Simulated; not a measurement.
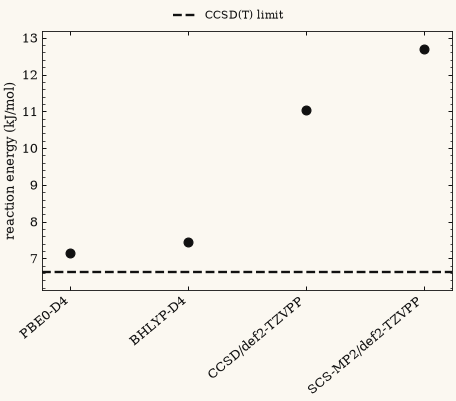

Electronic reaction energy of C₂H₇NSn (C[CH2][Sn][NH2]) [singlet] + CH₅FGeO ([CH3][GeH]([OH])[F]) → C₂H₅FSn (C[CH2][Sn][F]) [singlet] + CH₇GeNO ([CH3][GeH]([NH2])[OH]) (SMILES in brackets) at several levels (functionals in def2-TZVPP unless a basis is named), isolated molecules at PBE0-D4 triple-zeta geometries, minima by their frequencies, no zero-point or thermal terms. The line is frozen-core CCSD(T) at the basis limit (MP2 extrapolated from triple and quadruple zeta, plus CCSD(T) less MP2 in a smaller set). The distance of CCSD/def2-TZVPP and SCS-MP2/def2-TZVPP to the limit includes basis error. Core potentials past Kr. The limit lies 6.1 kJ/mol from CCSD(T)/def2-TZVPP, so the line itself is uncertain by a part of that.

> What range do the values span, the line included?

From 6.6 kJ/mol (CCSD(T) limit) to 12.7 kJ/mol (SCS-MP2/def2-TZVPP).

> Which level comes closest to the line (CCSD(T) limit), and which misses most?

Closest PBE0-D4 (7.2 kJ/mol), against 6.6 kJ/mol; farthest SCS-MP2/def2-TZVPP (12.7 kJ/mol).

Caveats: no scalar relativity up to krypton; outer-core shells are correlated without core-valence functions, which makes the correlated values less sure; spin-orbit coupling is left out, and with Sn it can shift these values; one conformer of each flexible molecule.
